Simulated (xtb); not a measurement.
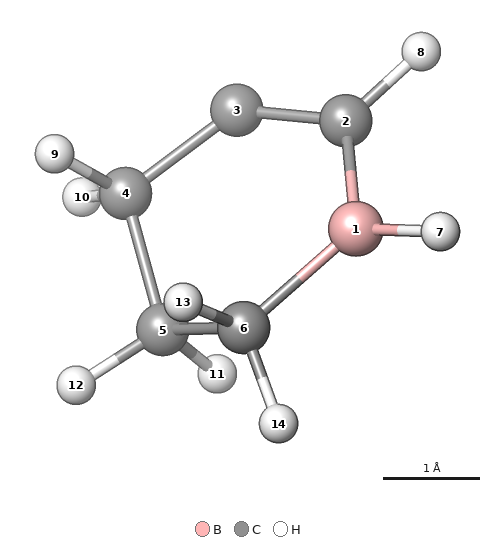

Figure 1. The structure as given in the input (ball-and-stick view, seen at a tilt; atoms are numbered from 1 in the order of the input). Bond lengths as drawn: B–C 1.54 to 1.57 Å, B–H 1.19 Å, C–C 1.32 to 1.55 Å and C–H 1.08 to 1.10 Å.

# C$_{5}$H$_{8}$B: energy and gradient calculation

The run: energy and gradient calculation of C$_{5}$H$_{8}$B, multiplicity 2, SMILES B1C=[C]CCC1. Method and program: GFN1-xTB (xtb 6.7.1 later snapshot).

The geometry was optimised with GFN1-xTB.

**Output**
```
* xtb version 6.7.1
   ID    Z sym.   atoms
    1    5 B      1
    2    6 C      2-6
    3    1 H      7-14

           -------------------------------------------------
          |                Calculation Setup                |
           -------------------------------------------------

          program call               : xtb input.xyz --acc 0.0001 --input detailed.inp --gfn 1 --grad
          coordinate file            : input.xyz
          omp threads                :                     1

           -------------------------------------------------
          |                 G F N 1 - x T B                 |
           -------------------------------------------------

      * Hamiltonian:
        H0-scaling (s, p, d)           1.850000    2.250000    2.000000
        zeta-weighting                 0.000000
      * Dispersion:
        s8                             2.400000
        a1                             0.630000
        a2                             5.000000
        s9                             0.000000
      * Repulsion:
        kExp                           1.500000
        rExp                           1.000000
      * Coulomb:
        alpha                          2.000000
        third order                    atomic
        anisotropic                    false
      * Halogen bond correction:
        rad-scale                      1.300000
        damping                        0.440000

          ...................................................
          :                      SETUP                      :
          :.................................................:
          :  # basis functions                  40          :
          :  # atomic orbitals                  40          :
          :  # shells                           28          :
          :  # electrons                        31          :
          :  # halogen bonds                     0          :
          :  max. iterations                   250          :
          :  Hamiltonian                  GFN1-xTB          :
          :  restarted?                      false          :
          :  GBSA solvation                  false          :
          :  PC potential                    false          :
          :  electronic temp.          300.0000000     K    :
          :  accuracy                    0.0001000          :
          :  -> integral cutoff          0.6500000E+02      :
          :  -> integral neglect         0.1000000E-11      :
          :  -> SCF convergence          0.1000000E-09 Eh   :
          :  -> wf. convergence          0.2000000E-08 e    :
          :  Broyden damping             0.4000000          :
          :  net charge                          0          :
          :  unpaired electrons                  1          :
          ...................................................

 iter      E             dE          RMSdq      gap      omega  full diag
   1    -16.4029168 -0.164029E+02  0.880E+00    1.51       0.0  T
   2    -16.4260573 -0.231405E-01  0.530E+00    1.68       1.0  T
   3    -16.4196103  0.644699E-02  0.103E+00    1.17       1.0  T
   4    -16.4295780 -0.996776E-02  0.234E-01    1.52       1.0  T
   5    -16.4300022 -0.424144E-03  0.428E-02    1.53       1.0  T
   6    -16.4300149 -0.127386E-04  0.115E-02    1.52       2.3  T
   7    -16.4300157 -0.820103E-06  0.130E-03    1.52      20.6  T
   8    -16.4300157 -0.113060E-07  0.359E-04    1.52      74.5  T
   9    -16.4300157 -0.539544E-09  0.106E-04    1.52     251.8  T
  10    -16.4300157 -0.197318E-10  0.327E-05    1.52     817.7  T
  11    -16.4300157 -0.314770E-11  0.571E-06    1.52    4677.7  T
  12    -16.4300157 -0.213163E-12  0.122E-06    1.52   21867.6  T
  13    -16.4300157 -0.603961E-13  0.110E-07    1.52  100000.0  T
  14    -16.4300157  0.000000E+00  0.121E-08    1.52  100000.0  T
  15    -16.4300157  0.177636E-13  0.896E-10    1.52  100000.0  T

   *** convergence criteria satisfied after 15 iterations ***

         #    Occupation            Energy/Eh            Energy/eV
      -------------------------------------------------------------
         1        2.0000           -0.6587111             -17.9244
       ...           ...                  ...                  ...
        10        2.0000           -0.5005947             -13.6219
        11        2.0000           -0.4879652             -13.2782
        12        2.0000           -0.4836142             -13.1598
        13        2.0000           -0.4692089             -12.7678
        14        2.0000           -0.4422951             -12.0355
        15        2.0000           -0.4338527             -11.8057
        16        1.0000           -0.3442545              -9.3676 (HOMO)
        17                         -0.2885540              -7.8520 (LUMO)
        18                         -0.1767005              -4.8083
        19                         -0.1145481              -3.1170
        20                         -0.1082963              -2.9469
        21                         -0.1041129              -2.8331
       ...                                ...                  ...
        40                          0.6748898              18.3647
      -------------------------------------------------------------
                  HL-Gap            0.0557005 Eh            1.5157 eV
             Fermi-level           -0.3527289 Eh           -9.5982 eV

 SCC (total)                   0 d,  0 h,  0 min,  0.012 sec
 SCC setup                      ...        0 min,  0.000 sec (  0.847%)
 Dispersion                     ...        0 min,  0.000 sec (  0.434%)
 classical contributions        ...        0 min,  0.000 sec (  0.126%)
 integral evaluation            ...        0 min,  0.002 sec ( 19.692%)
 iterations                     ...        0 min,  0.004 sec ( 37.551%)
 molecular gradient             ...        0 min,  0.005 sec ( 39.769%)
 printout                       ...        0 min,  0.000 sec (  1.457%)

         :::::::::::::::::::::::::::::::::::::::::::::::::::::
         ::                     SUMMARY                     ::
         :::::::::::::::::::::::::::::::::::::::::::::::::::::
         :: total energy             -16.182549014262 Eh    ::
         :: gradient norm              0.000112505296 Eh/a0 ::
         :: HOMO-LUMO gap              1.515687899179 eV    ::
         ::.................................................::
         :: SCC energy               -16.430015734270 Eh    ::
         :: -> electrostatic           0.002220359921 Eh    ::
         :: repulsion energy           0.252760521883 Eh    ::
         :: dispersion energy         -0.005293801876 Eh    ::
         :: halogen bond corr.         0.000000000000 Eh    ::
         :: add. restraining           0.000000000000 Eh    ::
         :: total charge               0.000000000000 e     ::
         :::::::::::::::::::::::::::::::::::::::::::::::::::::

           -------------------------------------------------
          |                Property Printout                |
           -------------------------------------------------

    * Orbital Energies and Occupations

         #    Occupation            Energy/Eh            Energy/eV
      -------------------------------------------------------------
         1        2.0000           -0.6587111             -17.9244
       ...           ...                  ...                  ...
         4        2.0000           -0.6034170             -16.4198
         5        2.0000           -0.5707195             -15.5301
         6        2.0000           -0.5657548             -15.3950
         7        2.0000           -0.5536263             -15.0649
         8        2.0000           -0.5254964             -14.2995
         9        2.0000           -0.5190796             -14.1249
        10        2.0000           -0.5005947             -13.6219
        11        2.0000           -0.4879652             -13.2782
        12        2.0000           -0.4836142             -13.1598
        13        2.0000           -0.4692089             -12.7678
        14        2.0000           -0.4422951             -12.0355
        15        2.0000           -0.4338527             -11.8057
        16        1.0000           -0.3442545              -9.3676 (HOMO)
        17                         -0.2885540              -7.8520 (LUMO)
        18                         -0.1767005              -4.8083
        19                         -0.1145481              -3.1170
        20                         -0.1082963              -2.9469
        21                         -0.1041129              -2.8331
        22                         -0.0782088              -2.1282
        23                         -0.0733500              -1.9960
        24                         -0.0598533              -1.6287
        25                         -0.0531460              -1.4462
        26                         -0.0469411              -1.2773
        27                          0.0787430               2.1427
       ...                                ...                  ...
        40                          0.6748898              18.3647
      -------------------------------------------------------------
                  HL-Gap            0.0557005 Eh            1.5157 eV
             Fermi-level           -0.3527289 Eh           -9.5982 eV

  Mulliken/CM5 charges         n(s)   n(p)   n(d)
     1      0.19784 -0.06918   1.044  1.758  0.000
     2     -0.12425 -0.10980   1.082  3.043  0.000
     3     -0.03277 -0.03843   1.231  2.801  0.000
     4     -0.03096 -0.13087   1.028  3.003  0.000
     5     -0.03025 -0.13335   1.034  2.997  0.000
     6     -0.13722 -0.17992   1.045  3.092  0.000
     7     -0.08290  0.02180   1.083  0.000  0.000
     8      0.03524  0.09445   0.965  0.000  0.000
     9      0.04018  0.09568   0.960  0.000  0.000
    10      0.03457  0.08938   0.965  0.000  0.000
    11      0.02561  0.08191   0.974  0.000  0.000
    12      0.02480  0.07918   0.975  0.000  0.000
    13      0.04309  0.10322   0.957  0.000  0.000
    14      0.03702  0.09592   0.963  0.000  0.000

Wiberg/Mayer (AO) data.
largest (>0.10) Wiberg bond orders for each atom

 ---------------------------------------------------------------------------
     #   Z sym  total        # sym  WBO       # sym  WBO       # sym  WBO
 ---------------------------------------------------------------------------
     1   5      3.282 --     2      1.027     6      1.021     7      0.944
                             3      0.197
     2   6      3.978 --     3      1.918     1      1.027     8      0.953
     3   6      3.374 --     2      1.918     4      1.089     1      0.197
     4   6      3.996 --     3      1.089    10      0.957     5      0.954
                             9      0.950
     5   6      3.993 --     6      1.005    11      0.982    12      0.977
                             4      0.954
     6   6      3.978 --     1      1.021     5      1.005    14      0.960
                            13      0.946
     7   1      0.995 --     1      0.944
     8   1      1.013 --     2      0.953
     9   1      1.011 --     4      0.950
    10   1      1.018 --     4      0.957
    11   1      1.005 --     5      0.982
    12   1      1.008 --     5      0.977
    13   1      1.002 --     6      0.946
    14   1      1.006 --     6      0.960
 ---------------------------------------------------------------------------

Topologies differ in total number of bonds
Writing topology from bond orders to xtbtopo.mol

 dipole moment from electron density (au)
     X       Y       Z
  -0.2661   0.4865  -0.1976  total (Debye):    1.496

           -------------------------------------------------
          | TOTAL ENERGY              -16.182549014262 Eh   |
          | GRADIENT NORM               0.000112505296 Eh/α |
          | HOMO-LUMO GAP               1.515687899179 eV   |
           -------------------------------------------------

------------------------------------------------------------------------
------------------------------------------------------------------------
 total:
 *  cpu-time:     0 d,  0 h,  0 min,  0.019 sec
 * ratio c/w:     1.000 speedup
 SCF:
 *  cpu-time:     0 d,  0 h,  0 min,  0.012 sec
 * ratio c/w:     1.000 speedup
```

**Standard error**
```
normal termination of xtb
```

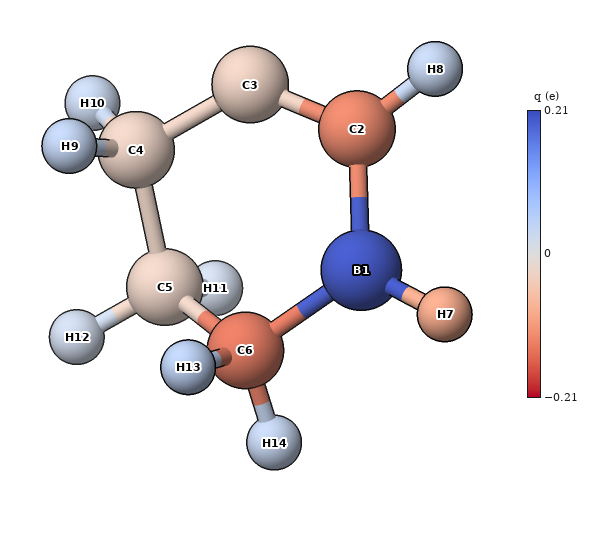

Figure 2. Mulliken charges, as the colour of each atom (ball-and-stick view, seen at a tilt; atoms are numbered from 1 in the order of the input). By element: B +0.20, C −0.14 to −0.03 and H −0.08 to +0.04 e.

This output came from the following input.

**Input (input.xyz)**
```
14
C5H8B
B     -0.457223    -1.486325     0.184153
C      0.944638    -1.306935     0.794758
C      1.390901    -0.071707     0.893471
C      0.824268     1.179144     0.387110
C     -0.139997     0.903710    -0.791795
C     -1.134858    -0.212799    -0.447517
H     -1.038870    -2.520701     0.277158
H      1.485211    -2.148743     1.211414
H      0.294711     1.681122     1.205670
H      1.618321     1.854119     0.053481
H      0.450733     0.603279    -1.663294
H     -0.665376     1.829976    -1.042424
H     -1.864063     0.165925     0.280669
H     -1.708396    -0.470076    -1.342865
```

**File detailed.inp**
```
$chrg 0
$spin 1
$end
```

Launch command:
```bash
xtb input.xyz --acc 0.0001 --input detailed.inp --gfn 1 --grad | tee xtb.out
```

**Results in brief**

```csv
quantity,value
outcome,converged
electrons treated,31
total energy,−16.182549 hartree
dispersion energy,−0.005294 hartree
basis functions,40
largest force,0.004 eV/Å
dipole moment,1.50 D
hardware,"1 thread of Arm Neoverse V1, 24 GiB of memory available, shared host"
peak memory,0.072 GiB
```

**Notes**

The record of the run, not the program, notes: no spin polarisation: high-spin states lie too high.
